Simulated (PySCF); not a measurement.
**Excited-state calculation of CH₅B₃Cl₂**

CH₅B₃Cl₂, SMILES BCBB(Cl)Cl, computed with TDDFT CAM-B3LYP/def2-SVPD, vertical, gas phase, core orbitals frozen in the response (PySCF 2.14.0).

The geometry comes from this level: PBE0-D3(BJ)/def2-SVP. It belongs to a series of runs on one base structure; here: H on B replaced by BCl2.

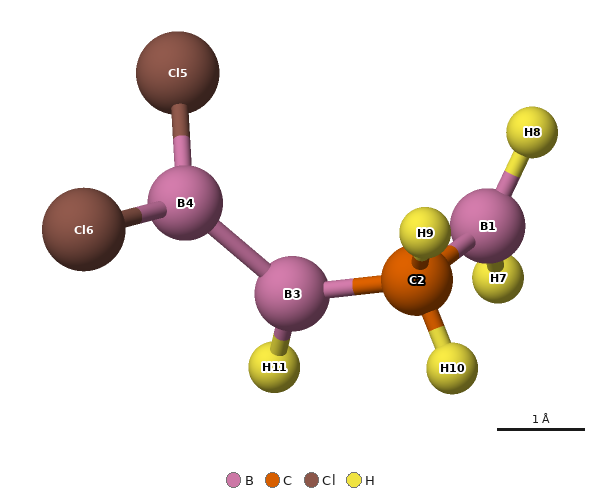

*The structure (ball-and-stick view, seen at a tilt; atoms are numbered from 1 in the order of the input).*

**Input**
```
{"job": {"kind": "uv", "xc": "CAM-B3LYP", "basis": "def2-SVPD", "ip": true}, "charge": 0, "multiplicity": 1}
B     -0.751807    -0.165648     0.571816
C      0.024464     0.547687    -0.578928
B      1.403407    -0.174366    -0.656724
B      2.808892     0.497471    -0.024463
Cl     3.074688     0.292554     1.703431
Cl     3.990838     1.378957    -0.965804
H     -1.013612    -1.343497     0.485994
H     -1.094448     0.438678     1.561061
H      0.060573     1.639513    -0.476293
H     -0.529866     0.227042    -1.484957
H      1.440015    -1.305575    -1.094085
```

The first line tells a small driver script what to run in PySCF; the rest is the geometry in Å.

Command:
```bash
OMP_NUM_THREADS=1 python <driver script> task.json out
```

**Log**
```
coarse grid: 10696 points
cycle   1  E = -1035.5293293679  dE =  5.026e-01  |g| = 3.738e-01  |ddm| = 4.352e+00
cycle   2  E = -1035.5410500803  dE = -1.172e-02  |g| = 3.545e-01  |ddm| = 1.221e+00
cycle   3  E = -1035.5748104212  dE = -3.376e-02  |g| = 3.385e-02  |ddm| = 5.908e-01
cycle   4  E = -1035.5752321631  dE = -4.217e-04  |g| = 1.552e-02  |ddm| = 1.026e-01
cycle   5  E = -1035.5753056246  dE = -7.346e-05  |g| = 3.293e-03  |ddm| = 3.066e-02
cycle   6  E = -1035.5753095094  dE = -3.885e-06  |g| = 1.045e-03  |ddm| = 7.871e-03
final grid: 95184 points
cycle   7  E = -1035.6920755281  dE = -1.995e-05  |g| = 3.816e-03  |ddm| = 4.871e-02
cycle   8  E = -1035.6920762724  dE = -7.444e-07  |g| = 3.435e-03  |ddm| = 1.007e-02
cycle   9  E = -1035.6920792355  dE = -2.963e-06  |g| = 2.067e-04  |ddm| = 4.274e-03
cycle  10  E = -1035.6920792481  dE = -1.259e-08  |g| = 7.051e-05  |ddm| = 4.897e-04
cycle  11  E = -1035.6920792499  dE = -1.844e-09  |g| = 1.849e-05  |ddm| = 1.576e-04
cycle  12  E = -1035.6920792501  dE = -1.476e-10  |g| = 7.340e-06  |ddm| = 4.450e-05
```

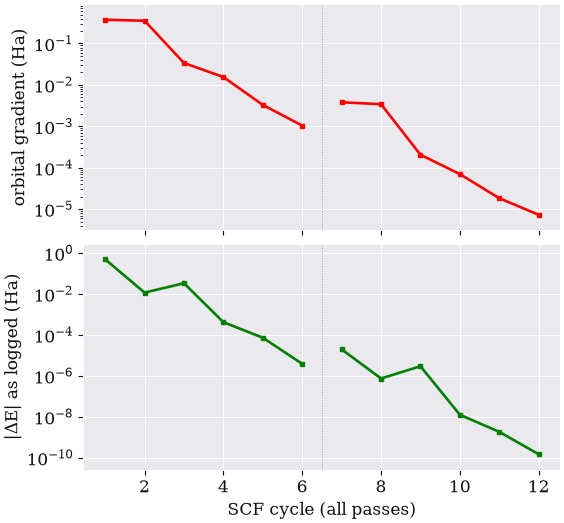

*Convergence of the self-consistent field: orbital gradient and size of the energy change against the SCF cycle. The dotted line marks the change from a coarse to the final integration grid.*

The first 6 cycles use a coarse grid, the final grid takes over at cycle 7, and the field converges after 12 cycles in all.

```
converged SCF energy = -1035.6920792501

Static polarisability (au): isotropic 81.676, principal 67.858 81.444 95.726

Singlet excitations
state   eV       nm        f      main configurations
  1   4.8189    257.3   0.00655   H->L 0.86
  2   5.2805    234.8   0.00326   H->L+1 0.95
  3   5.4714    226.6   0.01139   H-1->L 0.79, H-2->L 0.09
  4   5.9024    210.1   0.01169   H-4->L 0.77
  5   6.1715    200.9   0.00161   H-2->L+1 0.62, H-2->L 0.24
  6   6.4369    192.6   0.00152   H-5->L 0.47, H-1->L+2 0.17, H->L+2 0.09
  7   6.8207    181.8   0.02095   H-2->L 0.49, H-2->L+1 0.16, H-1->L+1 0.11
  8   6.8794    180.2   0.01951   H->L+2 0.56, H-3->L 0.13, H-5->L 0.08
  9   6.9890    177.4   0.05336   H-3->L 0.59, H->L+2 0.13, H-3->L+1 0.09
 10   7.2821    170.3   0.06899   H-3->L+1 0.38, H-1->L+1 0.27

Triplet excitations (Tamm-Dancoff, eV): 4.1684 4.6441 4.8664 5.2664
Vertical ionisation energy (delta-SCF) = 10.4671 eV
Vertical electron affinity (delta-SCF) = 0.5511 eV
```

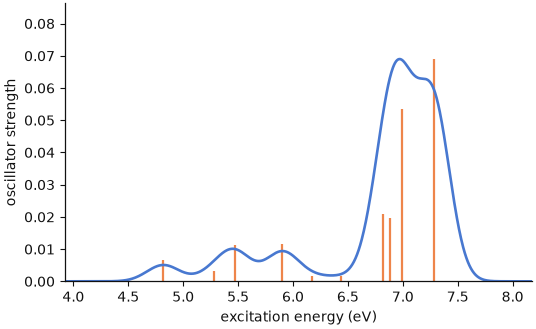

*Computed excitations as sticks (degenerate states added up, dark ones marked on the axis), with a Gaussian envelope of 0.35 eV full width at half maximum, scaled to the tallest.*

Of the 10 states the lowest lies at 4.82 eV (f = 0.007); the strongest line is at 7.28 eV, or 170 nm (f = 0.069).

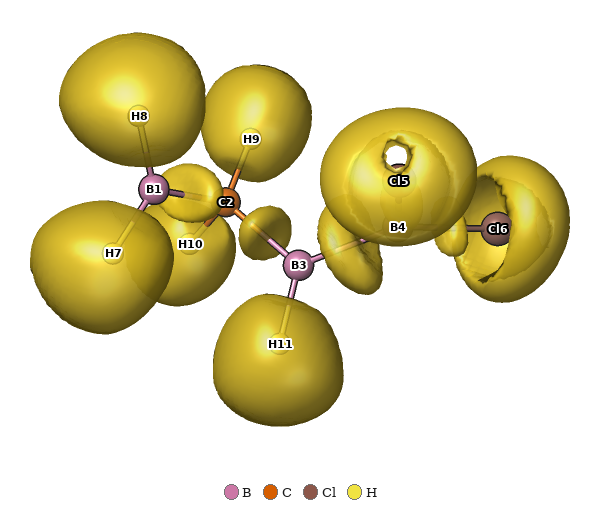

*Isosurface of the ELF at 0.85 (yellow), seen at an oblique angle. Only the valence region is drawn (cores and ρ < 0.01 e/Å³ removed).*

Values along some short contacts: B–B (1.68 Å): the ELF peaks at about 1 between the atoms, which marks a shared electron pair.

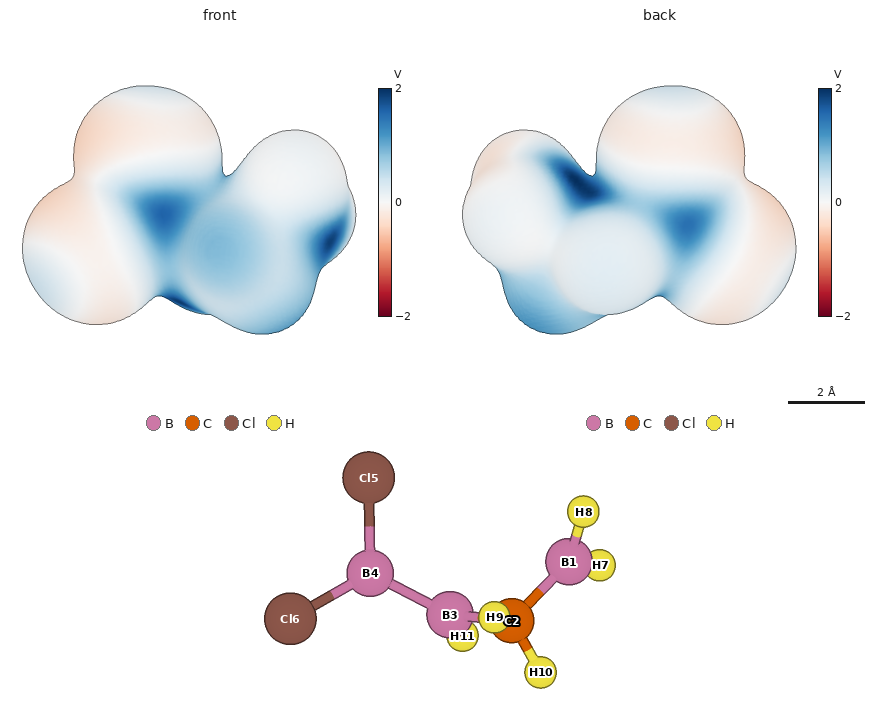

*The molecular electrostatic potential painted on the density surface at 0.002 e/bohr³, seen face on and from behind; the colour scale runs from red (negative) to blue (positive). The bare structure is drawn below in the same view.*

Its dipole moment is 1.45 D.

**Key numbers**

| quantity | value |
| --- | --- |
| outcome | converged |
| total energy | −1035.692079 hartree |
| HOMO | −9.67 eV |
| LUMO | −1.20 eV |
| dipole moment | 1.45 D |
| mean polarisability | 81.68 a.u. |
| vertical ionisation energy | 10.47 eV |
| vertical electron affinity | 0.55 eV |
| lowest singlet excitation | 4.82 eV |
| hardware | 1 CPU thread, shared host |
| wall time | 2.9 min |
| peak memory | 0.96 GiB |

Hardware: one thread of Arm Neoverse V2. The machine was shared with other jobs.
